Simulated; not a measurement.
Molecular dynamics, with input and output: CH6BClFN (part 1 of 5)

System: CH6BClFN.
Method: RKS BHLYP/def2-SVP.

It belongs to a series of runs on one base structure; here: dynamics from the highest image of the converged band.

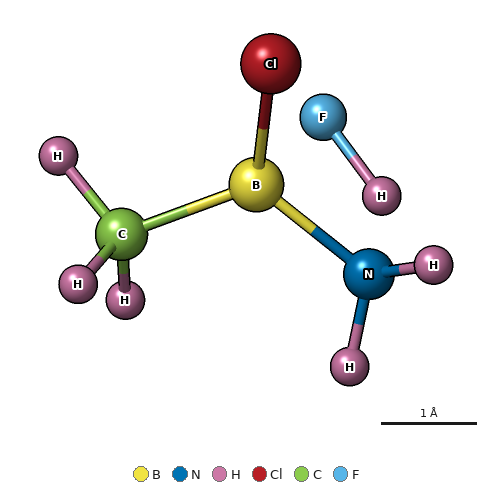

The structure as given in the input (ball-and-stick view, seen at a tilt). Bond lengths as drawn: B–C 1.57 Å, B–Cl 1.80 Å, B–N 1.52 Å, C–H 1.09 to 1.10 Å, F–H 1.09 Å and H–N 1.01 Å.

Input file:
```yaml
crystal:
  periodic: [false, false, false]
  atoms:
    - { symbol: B, position_ang: [0.018769, -0.125231, 0.166524] }
    - { symbol: "N", position_ang: [-0.001763, -0.166969, 1.681624] }
    - { symbol: H, position_ang: [-0.890358, 0.007782, 2.127275] }
    - { symbol: H, position_ang: [0.739432, 0.332936, 2.150458] }
    - { symbol: Cl, position_ang: [1.505479, 0.631424, -0.510103] }
    - { symbol: C, position_ang: [-1.333126, -0.017935, -0.618418] }
    - { symbol: H, position_ang: [-2.130893, -0.604842, -0.152301] }
    - { symbol: H, position_ang: [-1.658178, 1.027687, -0.654019] }
    - { symbol: H, position_ang: [-1.218994, -0.358562, -1.650059] }
    - { symbol: F, position_ang: [0.38429, -1.857893, 0.285846] }
    - { symbol: H, position_ang: [0.271944, -1.424495, 1.281174] }
basis:
  gaussian: { orbitals: def2-SVP }
hamiltonian:
  xc: { name: BHLYP }
md:
  timestep: 0.5
  n_steps: 200
  ensemble: nve
  temperature: 100.0
  initial_velocities: maxwell_boltzmann
  seed: 2426
```

Run on 2 threads of Arm Neoverse V1, 24 GiB of memory available, shared host.

Command:
```bash
dft run input.yaml --threads 2 --pin off --max-ram 3072MiB --backend cpu --events-out ev --progress --plain --runs-dir out
```

Output:
```
Engine: dft, aarch64-unknown-linux-gnu
Functional definition: BHLYP
  parameter a = 0.5
  exchange = (1 - a)*b88_x + a*exact_x
  correlation = lyp_c
1134 factors; integrals over basis functions are off by at most 5.2e-4 eV
mean field evaluation 1: about -18526.2998 eV, gradient 5.0e1 eV
mean field evaluation 2: about -18527.9045 eV, gradient 4.3e1 eV
mean field evaluation 4: about -18531.5106 eV, gradient 1.3e0 eV
mean field evaluation 8: about -18531.6110 eV, gradient 8.3e-2 eV
mean field evaluation 16: about -18531.6110 eV, gradient 2.9e-5 eV
mean field -18531.61104694 eV, -681.0241447981 hartree, gradient 2.9e-5 eV, S^2 0.000000; 0 other end points of the search recorded, 0 dependent functions left out
the calculation of the forces begins
reference -18531.61120004 eV, -681.0241504244 hartree; 25, 25 occupied and 79, 79 virtual orbitals, 1134 factors
md step     0: t =     0.00 fs  T =   100.0 K  F+E_penalty+E_count = -18531.61104694 eV  E_kin = 0.116334 eV  conserved = -18531.49471295 eV  (26 SCF iters)
these checks for a lower state are left out or cut short: starts, cluster_reference, orbital_swaps, neighbouring_geometries, increment
1134 factors; integrals over basis functions are off by at most 5.2e-4 eV
mean field -18531.60861382 eV, -681.0240553823 hartree, gradient 2.0e-5 eV, S^2 0.000000; 0 other end points of the search recorded, 0 dependent functions left out
the calculation of the forces begins
reference -18531.60876676 eV, -681.0240610027 hartree; 25, 25 occupied and 79, 79 virtual orbitals, 1134 factors
md step     1: t =     0.50 fs  T =    97.9 K  F+E_penalty+E_count = -18531.60861382 eV  E_kin = 0.113940 eV  conserved = -18531.49467403 eV  (25 SCF iters)
[... from here on the SCF iterations and repeated set-up lines of each step are left out, up to the last step ...]
md step     2: t =     1.00 fs  T =    92.3 K  F+E_penalty+E_count = -18531.60188573 eV  E_kin = 0.107318 eV  conserved = -18531.49456724 eV  (25 SCF iters)
md step     3: t =     1.50 fs  T =    84.3 K  F+E_penalty+E_count = -18531.59253262 eV  E_kin = 0.098103 eV  conserved = -18531.49442939 eV  (25 SCF iters)
md step     4: t =     2.00 fs  T =    76.0 K  F+E_penalty+E_count = -18531.58270582 eV  E_kin = 0.088397 eV  conserved = -18531.49430918 eV  (25 SCF iters)
md step     5: t =     2.50 fs  T =    68.8 K  F+E_penalty+E_count = -18531.57428426 eV  E_kin = 0.080038 eV  conserved = -18531.49424624 eV  (25 SCF iters)
md step     6: t =     3.00 fs  T =    63.6 K  F+E_penalty+E_count = -18531.56826170 eV  E_kin = 0.074008 eV  conserved = -18531.49425373 eV  (25 SCF iters)
md step     7: t =     3.50 fs  T =    60.4 K  F+E_penalty+E_count = -18531.56454167 eV  E_kin = 0.070228 eV  conserved = -18531.49431360 eV  (25 SCF iters)
md step     8: t =     4.00 fs  T =    58.3 K  F+E_penalty+E_count = -18531.56220974 eV  E_kin = 0.067822 eV  conserved = -18531.49438788 eV  (25 SCF iters)
md step     9: t =     4.50 fs  T =    56.5 K  F+E_penalty+E_count = -18531.56011842 eV  E_kin = 0.065681 eV  conserved = -18531.49443720 eV  (25 SCF iters)
md step    10: t =     5.00 fs  T =    54.2 K  F+E_penalty+E_count = -18531.55749636 eV  E_kin = 0.063058 eV  conserved = -18531.49443807 eV  (25 SCF iters)
md step    11: t =     5.50 fs  T =    51.5 K  F+E_penalty+E_count = -18531.55432140 eV  E_kin = 0.059932 eV  conserved = -18531.49438950 eV  (25 SCF iters)
md step    12: t =     6.00 fs  T =    49.0 K  F+E_penalty+E_count = -18531.55134241 eV  E_kin = 0.057032 eV  conserved = -18531.49431074 eV  (25 SCF iters)
md step    13: t =     6.50 fs  T =    47.8 K  F+E_penalty+E_count = -18531.54978393 eV  E_kin = 0.055552 eV  conserved = -18531.49423204 eV  (25 SCF iters)
md step    14: t =     7.00 fs  T =    48.7 K  F+E_penalty+E_count = -18531.55087340 eV  E_kin = 0.056690 eV  conserved = -18531.49418352 eV  (24 SCF iters)
md step    15: t =     7.50 fs  T =    52.6 K  F+E_penalty+E_count = -18531.55536898 eV  E_kin = 0.061184 eV  conserved = -18531.49418469 eV  (25 SCF iters)
md step    16: t =     8.00 fs  T =    59.3 K  F+E_penalty+E_count = -18531.56325399 eV  E_kin = 0.069016 eV  conserved = -18531.49423755 eV  (25 SCF iters)
md step    17: t =     8.50 fs  T =    68.2 K  F+E_penalty+E_count = -18531.57370696 eV  E_kin = 0.079382 eV  conserved = -18531.49432538 eV  (25 SCF iters)
md step    18: t =     9.00 fs  T =    78.2 K  F+E_penalty+E_count = -18531.58536418 eV  E_kin = 0.090945 eV  conserved = -18531.49441913 eV  (25 SCF iters)
md step    19: t =     9.50 fs  T =    87.9 K  F+E_penalty+E_count = -18531.59678004 eV  E_kin = 0.102294 eV  conserved = -18531.49448653 eV  (26 SCF iters)
md step    20: t =    10.00 fs  T =    96.6 K  F+E_penalty+E_count = -18531.60692101 eV  E_kin = 0.112415 eV  conserved = -18531.49450636 eV  (28 SCF iters)
md step    21: t =    10.50 fs  T =   104.0 K  F+E_penalty+E_count = -18531.61550247 eV  E_kin = 0.121028 eV  conserved = -18531.49447430 eV  (26 SCF iters)
md step    22: t =    11.00 fs  T =   110.6 K  F+E_penalty+E_count = -18531.62306036 eV  E_kin = 0.128657 eV  conserved = -18531.49440326 eV  (26 SCF iters)
md step    23: t =    11.50 fs  T =   117.3 K  F+E_penalty+E_count = -18531.63075362 eV  E_kin = 0.136436 eV  conserved = -18531.49431733 eV  (33 SCF iters)
md step    24: t =    12.00 fs  T =   125.3 K  F+E_penalty+E_count = -18531.63999387 eV  E_kin = 0.145751 eV  conserved = -18531.49424280 eV  (33 SCF iters)
md step    25: t =    12.50 fs  T =   135.7 K  F+E_penalty+E_count = -18531.65204076 eV  E_kin = 0.157840 eV  conserved = -18531.49420061 eV  (33 SCF iters)
md step    26: t =    13.00 fs  T =   149.1 K  F+E_penalty+E_count = -18531.66768404 eV  E_kin = 0.173483 eV  conserved = -18531.49420149 eV  (32 SCF iters)
md step    27: t =    13.50 fs  T =   165.8 K  F+E_penalty+E_count = -18531.68708698 eV  E_kin = 0.192842 eV  conserved = -18531.49424454 eV  (32 SCF iters)
md step    28: t =    14.00 fs  T =   185.2 K  F+E_penalty+E_count = -18531.70981365 eV  E_kin = 0.215496 eV  conserved = -18531.49431783 eV  (32 SCF iters)
md step    29: t =    14.50 fs  T =   206.8 K  F+E_penalty+E_count = -18531.73502335 eV  E_kin = 0.240622 eV  conserved = -18531.49440121 eV  (32 SCF iters)
md step    30: t =    15.00 fs  T =   229.8 K  F+E_penalty+E_count = -18531.76178798 eV  E_kin = 0.267320 eV  conserved = -18531.49446804 eV  (32 SCF iters)
md step    31: t =    15.50 fs  T =   253.6 K  F+E_penalty+E_count = -18531.78948281 eV  E_kin = 0.294992 eV  conserved = -18531.49449086 eV  (32 SCF iters)
md step    32: t =    16.00 fs  T =   278.3 K  F+E_penalty+E_count = -18531.81816576 eV  E_kin = 0.323715 eV  conserved = -18531.49445077 eV  (32 SCF iters)
md step    33: t =    16.50 fs  T =   304.7 K  F+E_penalty+E_count = -18531.84879771 eV  E_kin = 0.354444 eV  conserved = -18531.49435362 eV  (32 SCF iters)
md step    34: t =    17.00 fs  T =   334.2 K  F+E_penalty+E_count = -18531.88308424 eV  E_kin = 0.388842 eV  conserved = -18531.49424262 eV  (32 SCF iters)
md step    35: t =    17.50 fs  T =   368.4 K  F+E_penalty+E_count = -18531.92279251 eV  E_kin = 0.428604 eV  conserved = -18531.49418853 eV  (32 SCF iters)
md step    36: t =    18.00 fs  T =   407.9 K  F+E_penalty+E_count = -18531.96872612 eV  E_kin = 0.474477 eV  conserved = -18531.49424889 eV  (32 SCF iters)
md step    37: t =    18.50 fs  T =   451.7 K  F+E_penalty+E_count = -18532.01994845 eV  E_kin = 0.525526 eV  conserved = -18531.49442248 eV  (32 SCF iters)
md step    38: t =    19.00 fs  T =   497.9 K  F+E_penalty+E_count = -18532.07387749 eV  E_kin = 0.579236 eV  conserved = -18531.49464137 eV  (28 SCF iters)
md step    39: t =    19.50 fs  T =   543.7 K  F+E_penalty+E_count = -18532.12733065 eV  E_kin = 0.632518 eV  conserved = -18531.49481310 eV  (31 SCF iters)
md step    40: t =    20.00 fs  T =   587.1 K  F+E_penalty+E_count = -18532.17790797 eV  E_kin = 0.683032 eV  conserved = -18531.49487565 eV  (31 SCF iters)
md step    41: t =    20.50 fs  T =   627.6 K  F+E_penalty+E_count = -18532.22492520 eV  E_kin = 0.730104 eV  conserved = -18531.49482123 eV  (31 SCF iters)
md step    42: t =    21.00 fs  T =   666.1 K  F+E_penalty+E_count = -18532.26953517 eV  E_kin = 0.774851 eV  conserved = -18531.49468456 eV  (31 SCF iters)
md step    43: t =    21.50 fs  T =   704.6 K  F+E_penalty+E_count = -18532.31418934 eV  E_kin = 0.819670 eV  conserved = -18531.49451951 eV  (31 SCF iters)
md step    44: t =    22.00 fs  T =   745.6 K  F+E_penalty+E_count = -18532.36178165 eV  E_kin = 0.867399 eV  conserved = -18531.49438261 eV  (31 SCF iters)
md step    45: t =    22.50 fs  T =   791.2 K  F+E_penalty+E_count = -18532.41473246 eV  E_kin = 0.920407 eV  conserved = -18531.49432571 eV  (30 SCF iters)
md step    46: t =    23.00 fs  T =   842.2 K  F+E_penalty+E_count = -18532.47415654 eV  E_kin = 0.979770 eV  conserved = -18531.49438676 eV  (31 SCF iters)
md step    47: t =    23.50 fs  T =   898.0 K  F+E_penalty+E_count = -18532.53926544 eV  E_kin = 1.044688 eV  conserved = -18531.49457739 eV  (31 SCF iters)
md step    48: t =    24.00 fs  T =   956.2 K  F+E_penalty+E_count = -18532.60720767 eV  E_kin = 1.112338 eV  conserved = -18531.49486919 eV  (31 SCF iters)
md step    49: t =    24.50 fs  T =  1012.9 K  F+E_penalty+E_count = -18532.67354850 eV  E_kin = 1.178358 eV  conserved = -18531.49519056 eV  (31 SCF iters)
md step    50: t =    25.00 fs  T =  1064.2 K  F+E_penalty+E_count = -18532.73341504 eV  E_kin = 1.237969 eV  conserved = -18531.49544622 eV  (31 SCF iters)
md step    51: t =    25.50 fs  T =  1106.7 K  F+E_penalty+E_count = -18532.78298620 eV  E_kin = 1.287424 eV  conserved = -18531.49556177 eV  (31 SCF iters)
md step    52: t =    26.00 fs  T =  1139.0 K  F+E_penalty+E_count = -18532.82063713 eV  E_kin = 1.325102 eV  conserved = -18531.49553484 eV  (31 SCF iters)
md step    53: t =    26.50 fs  T =  1161.7 K  F+E_penalty+E_count = -18532.84696306 eV  E_kin = 1.351504 eV  conserved = -18531.49545951 eV  (31 SCF iters)
md step    54: t =    27.00 fs  T =  1175.9 K  F+E_penalty+E_count = -18532.86339611 eV  E_kin = 1.367923 eV  conserved = -18531.49547307 eV  (31 SCF iters)
md step    55: t =    27.50 fs  T =  1181.5 K  F+E_penalty+E_count = -18532.87018546 eV  E_kin = 1.374526 eV  conserved = -18531.49565919 eV  (31 SCF iters)
md step    56: t =    28.00 fs  T =  1177.0 K  F+E_penalty+E_count = -18532.86518358 eV  E_kin = 1.369206 eV  conserved = -18531.49597771 eV  (31 SCF iters)
md step    57: t =    28.50 fs  T =  1158.8 K  F+E_penalty+E_count = -18532.84441090 eV  E_kin = 1.348113 eV  conserved = -18531.49629766 eV  (27 SCF iters)
md step    58: t =    29.00 fs  T =  1123.9 K  F+E_penalty+E_count = -18532.80397704 eV  E_kin = 1.307493 eV  conserved = -18531.49648433 eV  (31 SCF iters)
md step    59: t =    29.50 fs  T =  1070.7 K  F+E_penalty+E_count = -18532.74208907 eV  E_kin = 1.245625 eV  conserved = -18531.49646396 eV  (31 SCF iters)
md step    60: t =    30.00 fs  T =  1000.5 K  F+E_penalty+E_count = -18532.66018836 eV  E_kin = 1.163964 eV  conserved = -18531.49622480 eV  (31 SCF iters)
md step    61: t =    30.50 fs  T =   917.5 K  F+E_penalty+E_count = -18532.56312451 eV  E_kin = 1.067334 eV  conserved = -18531.49579052 eV  (31 SCF iters)
md step    62: t =    31.00 fs  T =   828.2 K  F+E_penalty+E_count = -18532.45873185 eV  E_kin = 0.963528 eV  conserved = -18531.49520428 eV  (31 SCF iters)
md step    63: t =    31.50 fs  T =   741.4 K  F+E_penalty+E_count = -18532.35705595 eV  E_kin = 0.862520 eV  conserved = -18531.49453571 eV  (31 SCF iters)
md step    64: t =    32.00 fs  T =   666.4 K  F+E_penalty+E_count = -18532.26917500 eV  E_kin = 0.775284 eV  conserved = -18531.49389143 eV  (31 SCF iters)
md step    65: t =    32.50 fs  T =   612.1 K  F+E_penalty+E_count = -18532.20551115 eV  E_kin = 0.712107 eV  conserved = -18531.49340456 eV  (31 SCF iters)
md step    66: t =    33.00 fs  T =   585.1 K  F+E_penalty+E_count = -18532.17381306 eV  E_kin = 0.680618 eV  conserved = -18531.49319489 eV  (31 SCF iters)
md step    67: t =    33.50 fs  T =   588.0 K  F+E_penalty+E_count = -18532.17738949 eV  E_kin = 0.684070 eV  conserved = -18531.49331905 eV  (31 SCF iters)
md step    68: t =    34.00 fs  T =   619.4 K  F+E_penalty+E_count = -18532.21432426 eV  E_kin = 0.720587 eV  conserved = -18531.49373690 eV  (31 SCF iters)
md step    69: t =    34.50 fs  T =   673.7 K  F+E_penalty+E_count = -18532.27811280 eV  E_kin = 0.783785 eV  conserved = -18531.49432791 eV  (31 SCF iters)
md step    70: t =    35.00 fs  T =   743.1 K  F+E_penalty+E_count = -18532.35945534 eV  E_kin = 0.864500 eV  conserved = -18531.49495493 eV  (31 SCF iters)
md step    71: t =    35.50 fs  T =   819.0 K  F+E_penalty+E_count = -18532.44827894 eV  E_kin = 0.952747 eV  conserved = -18531.49553223 eV  (31 SCF iters)
md step    72: t =    36.00 fs  T =   893.1 K  F+E_penalty+E_count = -18532.53502347 eV  E_kin = 1.038982 eV  conserved = -18531.49604100 eV  (30 SCF iters)
md step    73: t =    36.50 fs  T =   958.0 K  F+E_penalty+E_count = -18532.61100778 eV  E_kin = 1.114533 eV  conserved = -18531.49647515 eV  (31 SCF iters)
md step    74: t =    37.00 fs  T =  1007.3 K  F+E_penalty+E_count = -18532.66864171 eV  E_kin = 1.171858 eV  conserved = -18531.49678378 eV  (31 SCF iters)
md step    75: t =    37.50 fs  T =  1036.1 K  F+E_penalty+E_count = -18532.70227756 eV  E_kin = 1.205394 eV  conserved = -18531.49688321 eV  (27 SCF iters)
md step    76: t =    38.00 fs  T =  1042.5 K  F+E_penalty+E_count = -18532.70950078 eV  E_kin = 1.212771 eV  conserved = -18531.49672963 eV  (31 SCF iters)
md step    77: t =    38.50 fs  T =  1027.6 K  F+E_penalty+E_count = -18532.69182002 eV  E_kin = 1.195451 eV  conserved = -18531.49636909 eV  (31 SCF iters)
md step    78: t =    39.00 fs  T =   995.5 K  F+E_penalty+E_count = -18532.65402743 eV  E_kin = 1.158114 eV  conserved = -18531.49591390 eV  (31 SCF iters)
md step    79: t =    39.50 fs  T =   951.6 K  F+E_penalty+E_count = -18532.60253134 eV  E_kin = 1.107051 eV  conserved = -18531.49548034 eV  (31 SCF iters)
md step    80: t =    40.00 fs  T =   901.2 K  F+E_penalty+E_count = -18532.54358729 eV  E_kin = 1.048450 eV  conserved = -18531.49513742 eV  (32 SCF iters)
md step    81: t =    40.50 fs  T =   848.7 K  F+E_penalty+E_count = -18532.48218925 eV  E_kin = 0.987289 eV  conserved = -18531.49489991 eV  (32 SCF iters)
md step    82: t =    41.00 fs  T =   796.9 K  F+E_penalty+E_count = -18532.42178708 eV  E_kin = 0.927039 eV  conserved = -18531.49474819 eV  (31 SCF iters)
md step    83: t =    41.50 fs  T =   747.8 K  F+E_penalty+E_count = -18532.36456510 eV  E_kin = 0.869917 eV  conserved = -18531.49464859 eV  (31 SCF iters)
md step    84: t =    42.00 fs  T =   702.6 K  F+E_penalty+E_count = -18532.31194473 eV  E_kin = 0.817374 eV  conserved = -18531.49457030 eV  (31 SCF iters)
md step    85: t =    42.50 fs  T =   662.4 K  F+E_penalty+E_count = -18532.26508883 eV  E_kin = 0.770604 eV  conserved = -18531.49448505 eV  (31 SCF iters)
md step    86: t =    43.00 fs  T =   628.3 K  F+E_penalty+E_count = -18532.22534543 eV  E_kin = 0.730973 eV  conserved = -18531.49437259 eV  (33 SCF iters)
md step    87: t =    43.50 fs  T =   602.0 K  F+E_penalty+E_count = -18532.19454214 eV  E_kin = 0.700311 eV  conserved = -18531.49423152 eV  (27 SCF iters)
md step    88: t =    44.00 fs  T =   585.3 K  F+E_penalty+E_count = -18532.17494929 eV  E_kin = 0.680853 eV  conserved = -18531.49409632 eV  (25 SCF iters)
md step    89: t =    44.50 fs  T =   579.9 K  F+E_penalty+E_count = -18532.16868601 eV  E_kin = 0.674648 eV  conserved = -18531.49403847 eV  (25 SCF iters)
md step    90: t =    45.00 fs  T =   586.6 K  F+E_penalty+E_count = -18532.17659440 eV  E_kin = 0.682462 eV  conserved = -18531.49413230 eV  (26 SCF iters)
md step    91: t =    45.50 fs  T =   604.1 K  F+E_penalty+E_count = -18532.19712677 eV  E_kin = 0.702733 eV  conserved = -18531.49439397 eV  (25 SCF iters)
md step    92: t =    46.00 fs  T =   628.7 K  F+E_penalty+E_count = -18532.22613970 eV  E_kin = 0.731392 eV  conserved = -18531.49474726 eV  (33 SCF iters)
md step    93: t =    46.50 fs  T =   655.9 K  F+E_penalty+E_count = -18532.25807508 eV  E_kin = 0.763016 eV  conserved = -18531.49505899 eV  (31 SCF iters)
md step    94: t =    47.00 fs  T =   681.4 K  F+E_penalty+E_count = -18532.28797793 eV  E_kin = 0.792753 eV  conserved = -18531.49522513 eV  (29 SCF iters)
md step    95: t =    47.50 fs  T =   703.0 K  F+E_penalty+E_count = -18532.31309727 eV  E_kin = 0.817867 eV  conserved = -18531.49523034 eV  (31 SCF iters)
md step    96: t =    48.00 fs  T =   720.4 K  F+E_penalty+E_count = -18532.33317823 eV  E_kin = 0.838041 eV  conserved = -18531.49513736 eV  (31 SCF iters)
md step    97: t =    48.50 fs  T =   734.5 K  F+E_penalty+E_count = -18532.34955946 eV  E_kin = 0.854528 eV  conserved = -18531.49503165 eV  (31 SCF iters)
md step    98: t =    49.00 fs  T =   746.9 K  F+E_penalty+E_count = -18532.36387594 eV  E_kin = 0.868904 eV  conserved = -18531.49497214 eV  (31 SCF iters)
md step    99: t =    49.50 fs  T =   758.3 K  F+E_penalty+E_count = -18532.37710870 eV  E_kin = 0.882130 eV  conserved = -18531.49497828 eV  (31 SCF iters)
md step   100: t =    50.00 fs  T =   768.6 K  F+E_penalty+E_count = -18532.38922385 eV  E_kin = 0.894181 eV  conserved = -18531.49504257 eV  (31 SCF iters)
md step   101: t =    50.50 fs  T =   777.2 K  F+E_penalty+E_count = -18532.39924900 eV  E_kin = 0.904103 eV  conserved = -18531.49514610 eV  (31 SCF iters)
md step   102: t =    51.00 fs  T =   782.5 K  F+E_penalty+E_count = -18532.40556501 eV  E_kin = 0.910301 eV  conserved = -18531.49526401 eV  (31 SCF iters)
md step   103: t =    51.50 fs  T =   783.1 K  F+E_penalty+E_count = -18532.40632285 eV  E_kin = 0.910960 eV  conserved = -18531.49536271 eV  (31 SCF iters)
md step   104: t =    52.00 fs  T =   777.6 K  F+E_penalty+E_count = -18532.39999775 eV  E_kin = 0.904596 eV  conserved = -18531.49540133 eV  (31 SCF iters)
md step   105: t =    52.50 fs  T =   765.6 K  F+E_penalty+E_count = -18532.38603178 eV  E_kin = 0.890685 eV  conserved = -18531.49534712 eV  (31 SCF iters)
md step   106: t =    53.00 fs  T =   748.0 K  F+E_penalty+E_count = -18532.36532458 eV  E_kin = 0.870125 eV  conserved = -18531.49519932 eV  (31 SCF iters)
md step   107: t =    53.50 fs  T =   726.5 K  F+E_penalty+E_count = -18532.34020126 eV  E_kin = 0.845192 eV  conserved = -18531.49500925 eV  (31 SCF iters)
md step   108: t =    54.00 fs  T =   703.8 K  F+E_penalty+E_count = -18532.31361135 eV  E_kin = 0.818748 eV  conserved = -18531.49486370 eV  (31 SCF iters)
md step   109: t =    54.50 fs  T =   681.6 K  F+E_penalty+E_count = -18532.28781960 eV  E_kin = 0.792987 eV  conserved = -18531.49483264 eV  (31 SCF iters)
md step   110: t =    55.00 fs  T =   660.6 K  F+E_penalty+E_count = -18532.26337384 eV  E_kin = 0.768458 eV  conserved = -18531.49491591 eV  (31 SCF iters)
md step   111: t =    55.50 fs  T =   639.6 K  F+E_penalty+E_count = -18532.23911890 eV  E_kin = 0.744080 eV  conserved = -18531.49503905 eV  (31 SCF iters)
```

Timing: the BHLYP/def2-SVP dynamics run behind this (11 atoms in its input) took 9.3 min of wall time on 2 threads of Arm Neoverse V1. The machine was shared, and the program was a development build.
